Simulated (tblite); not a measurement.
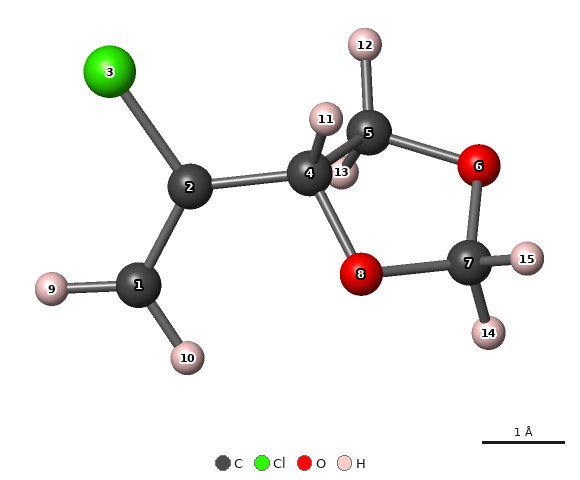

Starting structure of C5H7ClO2 (charge +1, multiplicity 2). A ball-and-stick model, seen face on.

Level of theory: tblite 0.8.0, GFN2-xTB geometry optimisation, gas phase.

```xyz
15

C     2.1105   -0.1946   -0.9633
C     1.4264   -0.6572    0.2034
Cl    2.0998   -2.0174    1.0540
C     0.1424   -0.0943    0.7194
C    -1.0822   -0.8288    0.2173
O    -2.1361    0.1261    0.3686
C    -1.4866    1.3951    0.2121
O    -0.0614    1.2517    0.2899
H     3.0352   -0.6497   -1.2846
H     1.7174    0.6708   -1.4903
H     0.1360   -0.0770    1.8232
H    -1.3136   -1.7438    0.7677
H    -1.0136   -1.0675   -0.8471
H    -1.7504    1.8198   -0.7575
H    -1.8282    2.0747    1.0107
```

### What does the optimiser find from here?

Over 72 geometry steps the energy falls by 11.1 kcal/mol. H13 moves most after the best rigid fit: 0.85 Å. By element the largest moves are H 0.85 Å, O 0.82 Å, Cl 0.38 Å, C 0.34 Å. Near-neighbour distances that change, for instance: C1–C2 1.429 → 1.342 Å, O6–C7 1.434 → 1.373 Å, C7–O8 1.435 → 1.382 Å, C4–C5 1.514 → 1.556 Å. Among the angles between lasting bonds that change: C4–O8–C7 104.6° → 109.9°, C5–O6–C7 104.2° → 109.5°, H14–C7–H15 109.2° → 105.5°. Among other motions, torsion angles change about C4–C5 by about 55°, C5–O6 by about 50°, C4–O8 by about 40°. The run took 1.7 s on 1 thread of AMD EPYC, on a shared host.

The structure at the end:

```xyz
15

C     1.8684    0.0407   -0.9344
C     1.3913   -0.6352    0.1226
Cl    2.1576   -2.0574    0.6814
C     0.1571   -0.2243    0.9004
C    -1.1399   -0.8918    0.3600
O    -1.7674    0.1318   -0.3655
C    -1.2478    1.3449    0.0120
O    -0.0944    1.1550    0.7498
H     2.7274   -0.3091   -1.4831
H     1.4117    0.9566   -1.2704
H     0.3175   -0.4328    1.9641
H    -1.7941   -1.2233    1.1766
H    -0.9600   -1.7332   -0.3150
H    -1.0508    1.9578   -0.8901
H    -1.9812    1.9283    0.6152
```

The end point in the same view:

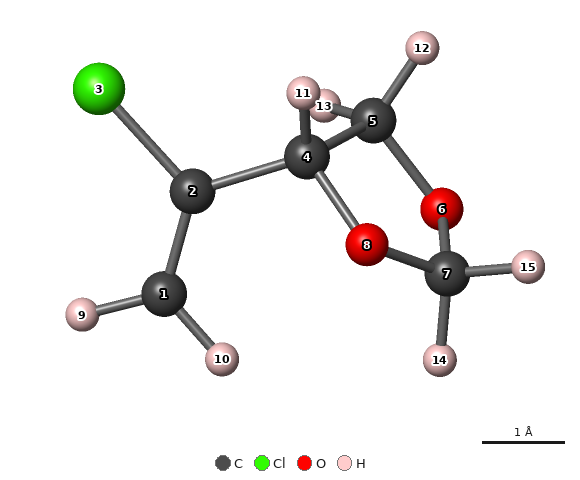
